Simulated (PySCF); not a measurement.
C$_{3}$H$_{6}$: geometry relaxation

System: C$_{3}$H$_{6}$, multiplicity 3, SMILES C[C]C.
Method: PBE0-D3(BJ)/ma-def2-SVP geometry optimisation, gas phase (PySCF 2.14.0).

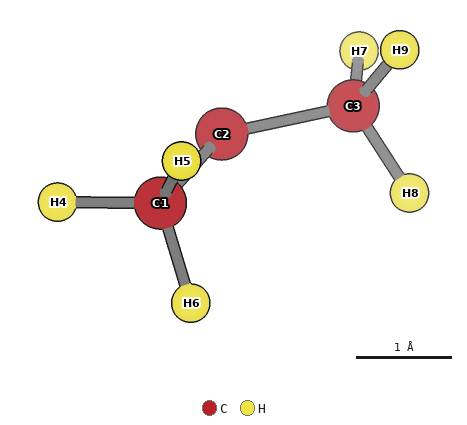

**Figure 1.** The input geometry (ball-and-stick view, seen at a tilt; atoms are numbered from 1 in the order of the input). Bond lengths as drawn: C–C 1.45 Å and C–H 1.09 to 1.10 Å.

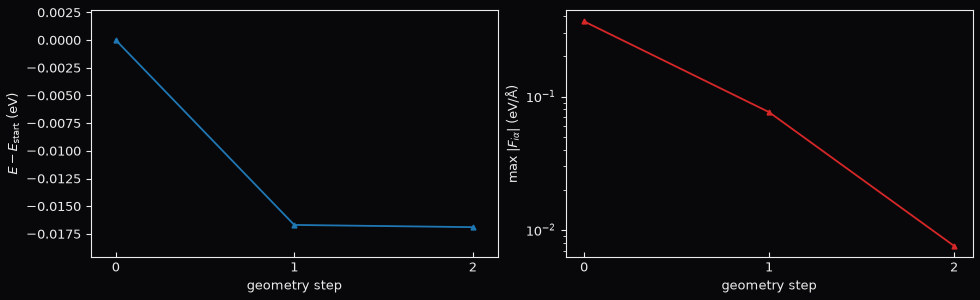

**Figure 2.** Progress of the relaxation, step by step (steps are counted from 0).

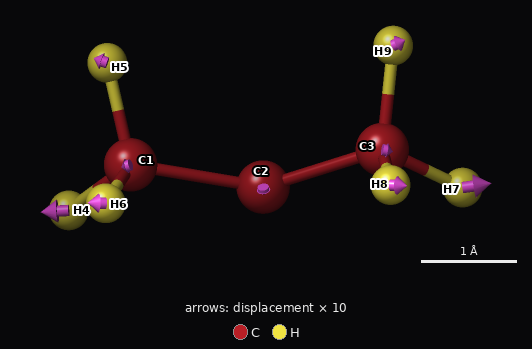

**Figure 3.** The starting structure with the displacements as pink arrows, magnified 10 times (ball-and-stick view, seen at a tilt). The two geometries are laid on each other by the best rigid fit. After 2 geometry steps the energy has fallen by 0.017 eV. The largest force component goes from 0.37 to 0.0076 eV/Å. The atom that moves furthest after the best rigid fit is H7 (0.031 Å). By element the largest moves are H 0.031 Å, C 0.012 Å. Among the contacts that change: C1–C2 1.452 → 1.464 Å, C1–H4 1.091 → 1.102 Å, C1–H5 1.101 → 1.109 Å. (Atoms are counted from 1 in the order of the input.)

The input that produced these results follows, with the program's output.

**The input**
```
{"job": {"xc": "PBE0", "basis": "ma-def2-SVP", "d3": "d3bj", "grid": 1, "kind": "geom"}, "charge": 0, "multiplicity": 3}
C      1.290526     0.410176    -0.008271
C      0.122488    -0.448418     0.070107
C     -1.302125    -0.196923     0.192035
H      2.200293    -0.186395    -0.094115
H      1.394742     1.043002     0.886365
H      1.249534     1.076755    -0.883276
H     -1.856934    -1.136914     0.206506
H     -1.686427     0.398929    -0.650052
H     -1.545466     0.343807     1.119646
```

The first line tells a small driver script what to run in PySCF; the rest is the geometry in Å.

Launch command:
```bash
OMP_NUM_THREADS=1 python <driver script> task.json out
```

**What the program printed**
```
step   0  E = -117.57452200  max force = 0.007112
step   1  E = -117.57513535  max force = 0.001485
step   2  E = -117.57514268  max force = 0.000148
optimisation converged
```

**Trajectory as extended XYZ (Å, eV, eV/Å), 3 frames, from step=0 to step=2**
```
9
Properties=species:S:1:pos:R:3:forces:R:3 step=0 energy=-3199.36570
C     1.2905    0.4102   -0.0083   -0.0499  -0.0251   0.0012
C     0.1225   -0.4484    0.0701    0.0640  -0.2791  -0.0101
C    -1.3021   -0.1969    0.1920    0.0468  -0.0135  -0.0019
H     2.2003   -0.1864   -0.0941    0.3657  -0.1254  -0.0330
H     1.3947    1.0430    0.8864    0.0704   0.1951   0.2101
H     1.2495    1.0768   -0.8833    0.0403   0.2058  -0.2106
H    -1.8569   -1.1369    0.2065   -0.2702  -0.2656   0.0160
H    -1.6864    0.3989   -0.6501   -0.1499   0.1618  -0.1929
H    -1.5455    0.3438    1.1197   -0.1172   0.1460   0.2210
9
Properties=species:S:1:pos:R:3:forces:R:3 step=1 energy=-3199.38239
C     1.2998    0.4092   -0.0103    0.0676   0.0412  -0.0059
C     0.1242   -0.4553    0.0678    0.0102  -0.0500  -0.0018
C    -1.3099   -0.2042    0.1932   -0.0764   0.0073   0.0049
H     2.2274   -0.1806   -0.0980   -0.0135   0.0168   0.0015
H     1.4087    1.0506    0.8893    0.0003  -0.0088  -0.0202
H     1.2638    1.0870   -0.8890    0.0039  -0.0085   0.0201
H    -1.8829   -1.1461    0.2117    0.0039   0.0195   0.0014
H    -1.7049    0.3976   -0.6521    0.0030  -0.0094   0.0204
H    -1.5597    0.3442    1.1258    0.0009  -0.0079  -0.0204
9
Properties=species:S:1:pos:R:3:forces:R:3 step=2 energy=-3199.38259
C     1.3012    0.4098   -0.0115   -0.0048  -0.0076  -0.0003
C     0.1249   -0.4578    0.0663   -0.0008   0.0044   0.0002
C    -1.3112   -0.2053    0.1941    0.0074  -0.0047  -0.0016
H     2.2293   -0.1778   -0.1001   -0.0002   0.0023  -0.0001
H     1.4087    1.0500    0.8882    0.0010   0.0009   0.0004
H     1.2635    1.0883   -0.8884    0.0009   0.0016  -0.0002
H    -1.8850   -1.1459    0.2145   -0.0006   0.0019   0.0009
H    -1.7066    0.3961   -0.6503   -0.0020   0.0006   0.0001
H    -1.5582    0.3443    1.1257   -0.0010   0.0006   0.0005
```

**Results in brief**

```tsv
quantity	value
outcome	converged
total energy	−117.575143 hartree
⟨S²⟩	2.008
dipole moment	0.82 D
point group	C2v
hardware	1 CPU thread, shared host
wall time	6.2 s
peak memory	0.36 GiB
```

Hardware: one thread of Arm Neoverse V1. The machine was shared with other jobs.
